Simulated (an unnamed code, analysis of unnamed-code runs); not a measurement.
# LiCl (Fm-3m):Cu_Li (+1), core-level shifts

Aim: core-level binding energies of the atoms next to Cu_Li in LiCl (Fm-3m), against far atoms. Model: a cell of 64 host atoms with 1 Li taken out and 1 Cu put in, relaxed beforehand.

Main program and level: unnamed code; plane-wave PAW DFT, LDA; single point of a charged defect supercell with a full core hole on one atom.

**1. The structure**

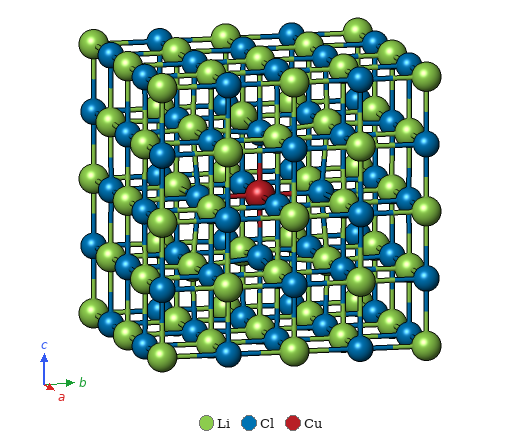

The starting structure, seen slightly off an axis (lithium green, chlorine blue, copper red). Some periodic images of atoms are drawn too.

The cell holds 64 atoms: 31 Li, 32 Cl and 1 Cu. Its edges and angles: a = 9.929 Å, b = 9.929 Å, c = 9.929 Å, α = 90.0°, β = 90.0°, γ = 90.0°. It derives from LiCl (space group Fm-3m). Nearest the centre at fractional (0.500, 0.500, 0.500): Cu57 at 0.01 Å, Cl62 at 2.30 Å, Cl53 at 2.30 Å, Cl61 at 2.31 Å, Cl46 at 2.31 Å, Cl63 at 2.56 Å, Cl31 at 2.56 Å, Li60 at 3.56 Å. The cell carries charge +1.

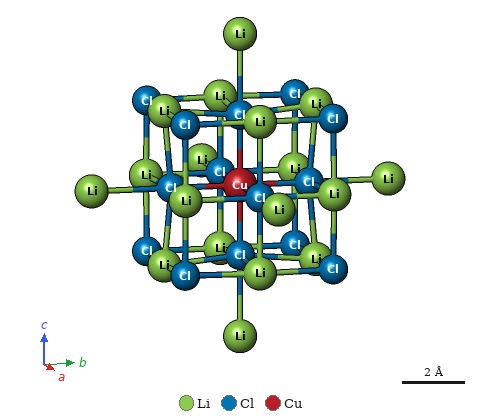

The atoms within 5 Å of the centre.

The cell's shortest repeat is 9.9 Å.

**2. A core hole on one atom**

The cell is charged (+1), so each hole is a run of its own, at one more unit of charge.

The input, core.qp1_M1.Cl_a/input.yaml:

```yaml
crystal:
  lattice:
    - [9.92897872, 0.0, 0.0]
    - [0.0, 9.92897872, 0.0]
    - [0.0, 0.0, 9.92897872]
  atoms:
    - { symbol: Li, position: [-0.00033484, -0.00063068, 0.00061267] }
    - { symbol: Li, position: [-0.00032815, 0.24825982, 0.24950058] }
    - { symbol: Li, position: [0.24755728, -0.00064498, 0.24976954] }
    - { symbol: Li, position: [0.24757178, 0.24850846, 0.00061406] }
    - { symbol: Cl, position: [-0.00032513, -0.00065824, 0.25108299] }
    - { symbol: Cl_a, position: [-0.00032644, 0.24984084, 0.00060551] }
    - { symbol: Cl, position: [0.25164895, -0.0006619, 0.00061047] }
    - { symbol: Cl, position: [0.25133073, 0.2500228, 0.25128607] }
    - { symbol: Li, position: [-0.00033861, -0.0006176, 0.50060456] }
    - { symbol: Li, position: [-0.00032884, 0.24826244, 0.75172381] }
    - { symbol: Li, position: [0.24756182, -0.00064979, 0.75145327] }
    - { symbol: Li, position: [0.2420749, 0.24864408, 0.5006096] }
    - { symbol: Cl, position: [-0.00032379, -0.00064896, 0.7501384] }
    - { symbol: Cl, position: [-0.00032478, 0.24716483, 0.50061727] }
    - { symbol: Cl, position: [0.25500817, -0.00063032, 0.50061331] }
    - { symbol: Cl, position: [0.25132343, 0.25002322, 0.74993303] }
    - { symbol: Li, position: [-0.00033667, 0.49938193, 0.00061023] }
    - { symbol: Li, position: [-0.00033474, 0.7504824, 0.24948889] }
    - { symbol: Li, position: [0.24207563, 0.49934128, 0.24989389] }
    - { symbol: Li, position: [0.24753738, 0.75019996, 0.00060936] }
    - { symbol: Cl, position: [-0.00032614, 0.49938307, 0.24840916] }
    - { symbol: Cl, position: [-0.00032598, 0.74891472, 0.00061491] }
    - { symbol: Cl, position: [0.25497871, 0.49937054, 0.00061226] }
    - { symbol: Cl, position: [0.25132886, 0.74872193, 0.25128933] }
    - { symbol: Li, position: [-0.00033362, 0.49937059, 0.50060758] }
    - { symbol: Li, position: [-0.00032352, 0.75048096, 0.75173648] }
    - { symbol: Li, position: [0.24206694, 0.49934641, 0.75133643] }
    - { symbol: Li, position: [0.24205468, 0.7500446, 0.50061481] }
    - { symbol: Cl, position: [-0.00032813, 0.49937431, 0.75281397] }
    - { symbol: Cl, position: [-0.00032659, 0.75161432, 0.50060932] }
    - { symbol: Cl, position: [0.24175813, 0.49939014, 0.50061145] }
    - { symbol: Cl, position: [0.25133401, 0.74872448, 0.74993441] }
    - { symbol: Li, position: [0.49967203, -0.00059618, 0.00061064] }
    - { symbol: Li, position: [0.49967654, 0.24391781, 0.24515261] }
    - { symbol: Li, position: [0.75178726, -0.00064004, 0.24977105] }
    - { symbol: Li, position: [0.75177595, 0.24851227, 0.00061874] }
    - { symbol: Cl, position: [0.4996772, -0.00063661, 0.25410364] }
    - { symbol: Cl, position: [0.49967725, 0.25280618, 0.0006173] }
    - { symbol: Cl, position: [0.74769445, -0.00065858, 0.00061293] }
    - { symbol: Cl, position: [0.74801317, 0.25002012, 0.25128034] }
    - { symbol: Li, position: [0.49966785, -0.00101558, 0.50061474] }
    - { symbol: Li, position: [0.4996749, 0.24390083, 0.75607772] }
    - { symbol: Li, position: [0.75178408, -0.00064564, 0.75145763] }
    - { symbol: Li, position: [0.75726917, 0.24865001, 0.50061172] }
    - { symbol: Cl, position: [0.49967129, -0.00063704, 0.74712598] }
    - { symbol: Cl, position: [0.49966638, 0.26743749, 0.50062377] }
    - { symbol: Cl, position: [0.74432793, -0.0006379, 0.50061282] }
    - { symbol: Cl, position: [0.74801221, 0.25002087, 0.74994166] }
    - { symbol: Li, position: [0.4996719, 0.49934001, 0.00056576] }
    - { symbol: Li, position: [0.49967075, 0.75485185, 0.24507673] }
    - { symbol: Li, position: [0.75726676, 0.49934357, 0.24989246] }
    - { symbol: Li, position: [0.75180046, 0.7501973, 0.00061499] }
    - { symbol: Cl, position: [0.49966929, 0.49938975, 0.26876941] }
    - { symbol: Cl, position: [0.49967353, 0.74593167, 0.00061149] }
    - { symbol: Cl, position: [0.74436101, 0.49936553, 0.00060985] }
    - { symbol: Cl, position: [0.74801181, 0.74872809, 0.25129228] }
    - { symbol: Cu, position: [0.49965575, 0.49935243, 0.50061072], spin: 1.0 }
    - { symbol: Li, position: [0.49967251, 0.7548693, 0.75614938] }
    - { symbol: Li, position: [0.75727734, 0.49934454, 0.75132975] }
    - { symbol: Li, position: [0.75729177, 0.75004007, 0.50061545] }
    - { symbol: Cl, position: [0.49966966, 0.49937285, 0.73244542] }
    - { symbol: Cl, position: [0.49967065, 0.73119255, 0.50060653] }
    - { symbol: Cl, position: [0.75757729, 0.49939176, 0.50061292] }
    - { symbol: Cl, position: [0.74800923, 0.74872439, 0.74993616] }
total_charge: 2
basis:
  ecutwfc: 420
  xc_grid: 2
hamiltonian:
  xc: lda
  pseudopotentials: { kind: paw, core_hole: { Cl_a: "2p" } }
kpoints:
  mp_grid: { grid: [1, 1, 1] }
magnetization:
  spin_polarized: true
  initial_magnetization: 1
  spin_locking: { lock_magnetization: hard }
scf:
  occupations: { method: fermi_dirac, width: 0.01 }
  max_iter: 100
output: {}
```

Run with:

```sh
$ dft run input.yaml --threads 4 --pin off --max-ram 7536MiB --backend cpu --events-out ev --progress --plain --runs-dir out
```

Numbers of over 12 decimals in the logs are rounded to 6 here.

The program printed:

```text
[... repeated set-up lines and file paths are left out, and long positions are rounded to six places ...]
Warning: at least one further symmetry operation maps every atom of the structure, as the run holds it, onto an atom to within 3.05e-5 (fractional), and is not used: no operation is sought that the atoms, as the run holds them, miss by more than 2.00e-5, [...]
Engine: dft, aarch64-unknown-linux-gnu
Pseudopotentials: kind: paw
Pseudopotential: Li, paw, valence charge 3, recommended cutoff 420 eV (normal), Li.paw
Pseudopotential: Cl, paw, valence charge 7, recommended cutoff 420 eV (normal), Cl.paw
Pseudopotential: Cl_a, paw, valence charge 8, recommended cutoff 420 eV (normal), Cl.paw, 2p core hole on 1 atom (core spin parallel to the valence's): core energy change +299.791348 eV an atom, in the total energy; [...]
Pseudopotential: Cu, paw, valence charge 19, recommended cutoff 420 eV (normal), Cu.paw
Several datasets of one element share the cell: Cl, Cl_a
Functional definition: SPW92
  exchange = slater_x
  correlation = pw_c
Crystal: 64 atoms, lattice volume = 978.845 Å³
Basis set: ecut = 420 eV, 19213 PW (Γ), exchange–correlation on 144×144×144 points (8 copies of the dense FFT grid, shifted against one another)
Bands: 232, of which v1, the nominal top of the filled ones, is band 168 counted from 1 (167 counted from 0)
Symmetry: 1 space group operations
Space group: P1 (ITA 1), of the structure as read, at distance tolerance 9.9e-5 Å
Magnetic group: BNS 1.1 (UNI 1), of the structure as read, at distance tolerance 9.9e-5 Å
k-points: 1
Non-local potential: Li, projectors of the file, l = 0: 3, l = 1: 2, l = 2: 1
Non-local potential: Cl, projectors of the file, l = 0: 2, l = 1: 2, l = 2: 2
Non-local potential: Cl_a, projectors of the file, l = 0: 2, l = 1: 2, l = 2: 2
Non-local potential: Cu, projectors of the file, l = 0: 3, l = 1: 2, l = 2: 3, l = 3: 1
PAW form: soft (Blöchl's): semilocal exchange-correlation on the pseudo side does not see the compensation charge
PAW frozen core: Cl, regenerated for the run's functional, and the local potential with it (the file was generated under x = pbe(κ = 0.804, μ = 0.219515), c = pbe(β = 0.066725))
PAW frozen core: Cl_a, regenerated for the run's functional, and the local potential with it (the file was generated under x = pbe(κ = 0.804, μ = 0.219515), c = pbe(β = 0.066725))
PAW frozen core: Cu, regenerated for the run's functional, and the local potential with it (the file was generated under x = pbe(κ = 0.804, μ = 0.219515), c = pbe(β = 0.066725))
PAW one-centre angular grid: Li, 110 points (default); XC on 64 Gauss nodes
PAW one-centre angular grid: Cl, 110 points (default); XC on 64 Gauss nodes
PAW one-centre angular grid: Cl_a, 110 points (default); XC on its mesh's 2551 points in the sphere
PAW one-centre angular grid: Cu, 590 points (default); XC on 64 Gauss nodes
Initial density: superposition of atomic densities (chi_scale 0.1, normalization cell, long waves kept (reshape's long-wave potential 0.24 eV rms))
Starting moments: Σ|m| = 1 μB on 1 of 64 sites
Initial wavefunctions: pseudopotential atomic-orbital guess
Functional: x = slater, c = lda
SCF iter   1: F=—  HF=-46156.979363 eV  |F-HF|=—  |Δ(HF+E_count)|=         —  Δρ=4.92e-2 (↑2.23e-2 ↓4.92e-2)  dr2=4.53e1  dr2_m=2.11e0  M=1.000 μB ∫|m|=1.014 μB  β_m=0.30  ethr=3.10e-3  ⟨swp⟩=8.0  Hψ=2302  notcnv=0  defer=87
preconditioner: auto → Resta (q_TF=auto, 2.282 Å⁻¹)  ε∞=3.1  [insulator: Δε(μ)=4.847 eV  Ē_g=13.254 eV  σ=0.010 eV  W_gap=0.58  n_scr=202 (ndim 8)  ℏωp=19.3 eV  f_vac=0.000  D(μ)=65.48/eV (n_scr^D=738)  ε∞_Penn≈3.1]
spin=Collinear: Resta preconditioning applied to the charge; magnetization (m = ρ↑ − ρ↓) channel mixes plain (no charge-response kernel on spin).
SCF iter   2: F=—  HF=-46146.284393 eV  |F-HF|=—  |Δ(HF+E_count)|=    1.07e1  Δρ=1.64e-2 (↑1.08e-2 ↓1.64e-2)  dr2=7.47e0  dr2_m=3.43e-1  M=1.000 μB ∫|m|=1.114 μB  β_m=0.35  ethr=3.10e-3  ⟨swp⟩=3.0  Hψ=1086  notcnv=0  defer=116
SCF iter   3: F=—  HF=-46144.358163 eV  |F-HF|=—  |Δ(HF+E_count)|=    1.93e0  Δρ=8.14e-3 (↑6.97e-3 ↓8.14e-3)  dr2=2.44e0  dr2_m=4.55e-2  M=1.000 μB ∫|m|=1.130 μB  β_m=0.51  ethr=2.23e-3  ⟨swp⟩=2.0  Hψ=748  notcnv=0  defer=116
SCF iter   4: F=—  HF=-46143.829897 eV  |F-HF|=—  |Δ(HF+E_count)|=   5.28e-1  Δρ=4.15e-3 (↑2.61e-3 ↓4.15e-3)  dr2=4.47e-1  dr2_m=1.54e-2  M=1.000 μB ∫|m|=1.148 μB  β_m=0.75  ethr=7.29e-4  ⟨swp⟩=4.0  Hψ=898  notcnv=0  defer=116
SCF iter   5: F=—  HF=-46143.757167 eV  |F-HF|=—  |Δ(HF+E_count)|=   7.27e-2  Δρ=8.62e-4 (↑4.46e-4 ↓8.62e-4)  dr2=1.11e-2  dr2_m=1.08e-3  M=1.000 μB ∫|m|=1.151 μB  β_m=0.77  ethr=1.34e-4  ⟨swp⟩=5.0  Hψ=904  notcnv=0  defer=116
SCF iter   6: F=—  HF=-46143.758155 eV  |F-HF|=—  |Δ(HF+E_count)|=   9.88e-4  Δρ=2.77e-4 (↑1.46e-4 ↓2.77e-4)  dr2=1.46e-3  dr2_m=1.31e-4  M=1.000 μB ∫|m|=1.155 μB  β_m=0.88  ethr=3.31e-6  ⟨swp⟩=4.0  Hψ=894  notcnv=0  defer=116
SCF iter   7: F=—  HF=-46143.758832 eV  |F-HF|=—  |Δ(HF+E_count)|=   6.77e-4  Δρ=4.96e-4 (↑1.15e-4 ↓4.96e-4)  dr2=2.06e-3  dr2_m=4.22e-4  M=1.000 μB ∫|m|=1.153 μB  β_m=0.67  ethr=4.35e-7  ⟨swp⟩=4.0  Hψ=703  notcnv=0  defer=116
SCF iter   8: F=—  HF=-46143.758474 eV  |F-HF|=—  |Δ(HF+E_count)|=   3.58e-4  Δρ=5.59e-5 (↑3.26e-5 ↓5.59e-5)  dr2=4.18e-5  dr2_m=5.47e-6  M=1.000 μB ∫|m|=1.155 μB  β_m=0.67  ethr=4.35e-7  ⟨swp⟩=2.0  Hψ=688  notcnv=0  defer=116
SCF iter   9: F=—  HF=-46143.759417 eV  |F-HF|=—  |Δ(HF+E_count)|=   9.43e-4  Δρ=6.39e-5 (↑1.53e-5 ↓6.39e-5)  dr2=4.47e-5  dr2_m=6.07e-6  M=1.000 μB ∫|m|=1.155 μB  β_m=0.66  ethr=1.25e-8  ⟨swp⟩=2.0  Hψ=683  notcnv=0  defer=116
SCF iter  10: F=—  HF=-46143.759412 eV  |F-HF|=—  |Δ(HF+E_count)|=   4.90e-6  Δρ=4.58e-6 (↑4.45e-6 ↓4.58e-6)  dr2=7.59e-7  dr2_m=1.96e-8  M=1.000 μB ∫|m|=1.155 μB  β_m=0.64  ethr=1.25e-8  ⟨swp⟩=2.0  Hψ=683  notcnv=0  defer=116
SCF iter  11: F=—  HF=-46143.759412 eV  |F-HF|=—  |Δ(HF+E_count)|=   6.92e-8  Δρ=3.92e-6 (↑1.52e-6 ↓3.92e-6)  dr2=2.19e-7  dr2_m=2.17e-8  M=1.000 μB ∫|m|=1.155 μB  β_m=0.68  ethr=2.26e-10  ⟨swp⟩=2.0  Hψ=683  notcnv=0  defer=116
SCF iter  12: F=-46143.759412 eV  HF=-46143.759412 eV  |F-HF|=4.89e-9  |Δ(HF+E_count)|=   9.11e-9  Δρ=4.36e-7 (↑4.25e-7 ↓4.36e-7)  dr2=1.19e-8  dr2_m=3.18e-11  M=1.000 μB ∫|m|=1.155 μB  ethr=2.99e-11  ⟨swp⟩=2.5  Hψ=904  notcnv=0
SCF 1 converged in 12 iterations: F = -46143.759412 eV  dr2 = 1.19e-8
  greatest PAW one-centre occupation: 1.000 electrons in one spin orbital (limit 2), on the Cu atom at site 56 (counted from 0), in its partial waves of l = 0
SCF converged after 12 iterations
Stability checked in part: among states of this total moment the steps that led to this state did not find it unstable. No probe was made; neither looks for a lower state of another moment (fixed_total_moment; see scf.lower_state_search)
Magnetization: 1.0000 μB (168.0000 up, 167.0000 down)
Absolute magnetization: 1.1429 μB (∫|ρ↑−ρ↓|, with the PAW one-centre terms)
Spin contamination: 0.0012 ħ² per cell (⟨S²⟩ above its minimum at these occupations)
Per-site moments (μB) at R_I (Å): [(-0.00059955, 1.025788), (-0.000623076, 1.019421), (1.7939865802307819e-6, 1.015267), [... 61 left out ...]
Free energy (F): -46143.759412 eV
Harris-Foulkes:  -46143.759412 eV  (|F-HF|=4.89e-9)
Internal energy: -46143.759401 eV  (E = F + TS)
E sigma→0 (E₀):  -46143.759406 eV
Entropy (-TS):   -0.000011 eV (-0.000 meV/atom)
Fermi energy:    3.724037 (↑ 5.900583, ↓ 3.724037) eV
--- Per-component energies (eV) ---
  E_band       = -3548.925751
  E_kinetic    = 6207.952941
  E_local      = -17267.931543  (includes V_loc(G=0)·N_el)
  E_nonlocal   = 347.160950
  E_hartree    = 6196.359339
  E_xc         = -3836.884847
  E_vxc        = -4472.859262  (∫ρ·V_xc dr)
  E_paw        = -22133.416547  (= ΣΔE_a)
  E_vpaw       = -755.971792  (= ΣTr[D̂ρ^β])
  E_aug_tail   = 0.003853  (compensation charges beyond the density's cutoff)
  E_ewald      = -15963.149799
  E_core_change = 306.146252  (= ΣΔE_core)
  E_smearing   = -0.000011  (= −TS)
  E_closure    = -0.000000  (closes the sum)
  E_deformation_potential = 25.308026  (in the stress; not in F)
  Σ components = -46143.759412   (vs F -46143.759412, Δ=0.00e0)
```

The job ended after 16 s (4 threads of Arm Neoverse V1, shared host; peak memory 1.5 GiB; 59 s of CPU time).

Reading the cycles: dr2 is the Hartree energy of the density residual (eV), the measure of convergence; HF is the Harris–Foulkes estimate of the energy, which meets the free energy F at convergence.

**3. The other atoms**

The same input with the label on another atom. Differences of total energies between atoms of one element are shifts of the binding energy; the hole's own image term cancels, but its interaction with the images of the charged defect depends on where it sits, and is left in.

```
atom  shell  distance (Å)  shift from the farthest atom (eV)  time
Cl62     2p          2.30                              +0.27  17 s
Cl63     2p          2.56                              -0.02  15 s
Cl56     2p          4.27                              -0.01  15 s
Cl47     2p          5.52                              +0.05  16 s
 Cl6     2p          7.44                              +0.00  16 s
```

**4. Summary of results**

* shift of Cl 2p on Cl62, 2.3 Å from the centre: +0.27 eV
* shift of Cl 2p on Cl47, 5.5 Å from the centre: +0.05 eV
* shift of Cl 2p on Cl63, 2.6 Å from the centre: -0.02 eV
* shift of Cl 2p on Cl56, 4.3 Å from the centre: -0.01 eV

**Reading.** The largest shift is +0.27 eV, on Cl62: the images of the charged defect can move it by tenths of an eV, so its size isn't settled. Total-energy differences hold the final-state screening. The far atom is only some ångströms off, so it stands for the bulk roughly; holes see their images. Keep in mind: sampling at the zone centre alone can move energies of charged and open-shell states by tenths of an eV or more in cells of this size; LDA makes the gap too small and tends to spread out bound carriers.

[Logs are printed without paths, hosts, clocks, repeated set-up lines and the standing remarks that a program may print on its own settings, such as how far it seeks lower states.]

[Hosts, paths, dates, database ids (printed as entryN), source tags and the programs' standing remarks are cut or masked in the printed files.]

[For some hosts the program warned that the k-mesh of the response run may be too coarse for force constants and the static dielectric constant; such warnings are not shown here.]
